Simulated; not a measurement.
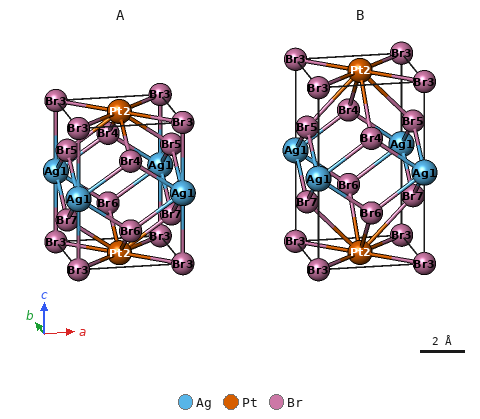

Two geometries of a crystal of AgPtBr₅ (built on the SiSnPd5-123 type type), drawn at one scale. One is the start of a relaxation, the other its converged end. The picture is a ball-and-stick view of the cell of the calculation, seen slightly off an axis.

Theory: DFT, PBEsol, plane waves, PAW. Set-up: plane-wave cutoff 420 eV; k-point mesh 4 × 4 × 4; occupations fermi dirac; smearing width 0.03 eV; no spin polarisation; cell and atoms relaxed; force threshold 0.01 eV/Å; at most 120 steps.

> Which one is relaxed?

Structure A is the relaxed one. Over 8 accepted moves (9 points after the start) the energy falls by 330 meV per atom. Largest force component: 0.047 eV/Å at the start, 0.0012 eV/Å at the end. The pressure goes from −6.92 to −0.01 GPa. The SCF was repeated once at an unchanged geometry on a basis and grid sized afresh for the cell, which shifted the energy by 0.7 meV per atom at most. The largest moves relative to the cell, 0.28 Å, are those of Br4, Br5, Br6 and Br7. Br6 goes along −c. Pt and Ag stay in place. The drawn cell changes as follows: a = b 4.956 → 4.879 Å (−1.5 %), c 8.635 → 6.701 Å (−22.4 %); the volume changes by −24.8 %. Among the contacts that change: Ag1–Br3 4.317 → 3.350 Å, Br3–Br4 3.555 → 2.971 Å, Pt2–Br4 3.555 → 2.971 Å, Ag1–Br4 3.044 → 2.947 Å. Among the angles between lasting bonds that change: Ag1–Br4–Ag1 109.0° → 111.7°. The space group stays P4/mmm (No. 123).

Time and hardware: the PBEsol relaxation behind this (7 atoms in its input) took 32 s of wall time on 4 threads of Arm Neoverse V1, with a peak memory of 0.65 GiB. Launch command: `dft run input.yaml --threads 4 --pin off --max-ram 4608MiB --backend cpu --events-out ev --progress --plain --runs-dir out`. The host was shared, and the program was a development build.
